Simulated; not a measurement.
# Bands of 1T-MgBr₂ monolayer along high-symmetry lines

1T-MgBr₂ monolayer, a = 3.824 Å in the plane. The bands below were taken from a PBE calculation by the program (a plane-wave cutoff of 420 eV and 12 × 12 × 1 k-points). Zero is the top of the valence band.

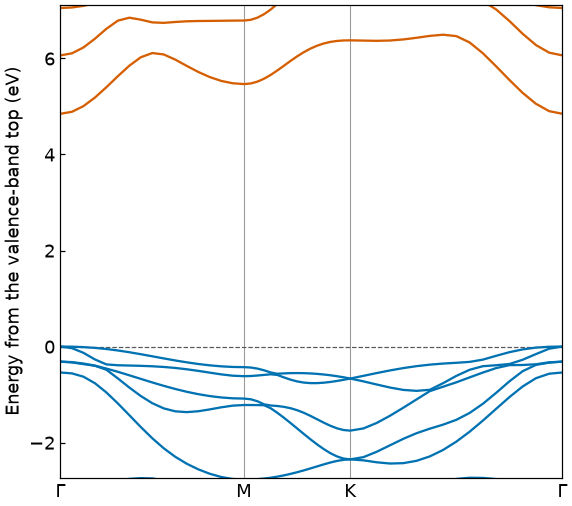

**Where on the path is the highest filled state?** At Γ.

**Where does the lowest empty state lie?** At Γ.

**Is the gap on this path direct, and how large is it?** Direct, 4.85 eV.

PBE as a rule gives too small a gap, so the measured one is probably larger. The run leaves out spin–orbit coupling, which splits some of these bands by up to a few tenths of an eV.

Run time: 6.7 s on 2 threads of Arm Neoverse V2, shared host (SCF, bands and DOS, PBE-D3(BJ), MgBr2, 3 atoms, k-mesh 12×12×1, cutoff 420 eV).
